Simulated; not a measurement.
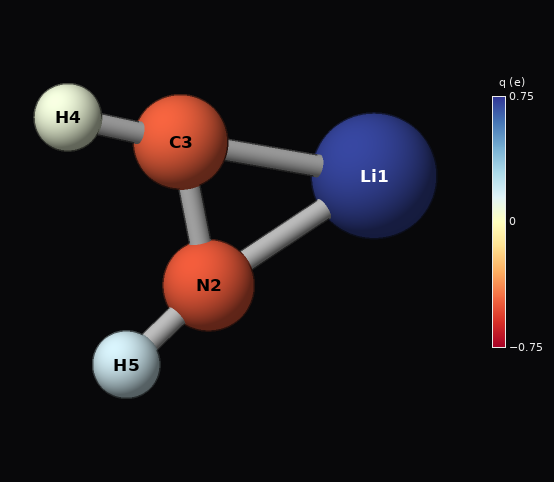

Atoms are coloured by their Mulliken charges. The computed structure is the end point of a PBE0-D4/def2-TZVP optimisation. No frequency run is at hand to confirm it as a minimum. Method: RKS PBE0-D4/def2-TZVP.

> Which atom carries the highest charge (most positive or least negative)?

Li1 (0.71 e).

> And the lowest?

N2 (−0.49 e).

Give the Mulliken charges atom by atom.

```json
{"atom": "Li1", "value (e)": "0.71"}
{"atom": "N2", "value (e)": "−0.49"}
{"atom": "C3", "value (e)": "−0.48"}
{"atom": "H4", "value (e)": "0.07"}
{"atom": "H5", "value (e)": "0.19"}
```

Mulliken values depend strongly on the basis set and can even reverse the polarity of a bond.

Cost: the PBE0-D4/def2-TZVP run behind this (5 atoms in its input) took 6.5 s on 2 threads of Arm Neoverse V1. The host was shared, and the program was a development build.
